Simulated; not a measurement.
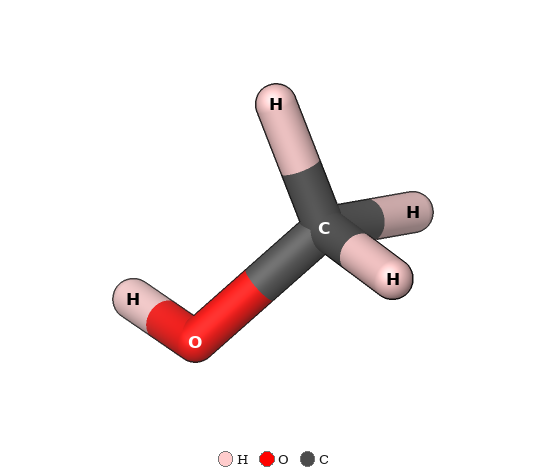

Stick drawing of a structure. Every bond is drawn as one stick, whatever its order.

The computed structure is the end point of a PBE0-D4/def2-TZVP optimisation.

What is the molecular formula?

CH4O, 6 atoms: 1 carbon, 4 hydrogen and 1 oxygen.

How many atoms are distinct by symmetry?

5: 1 H, 1 O, 1 C, 2 H, 1 H.

How many bonds of each kind are drawn?

3 C–H, 1 O–H, 1 C–O. Sticks follow a distance rule.

Timing: the PBE0-D4/def2-TZVP relaxation behind this (6 atoms in its input) took 2.4 s of wall time on 4 threads (processor not recorded). The program was a development build.
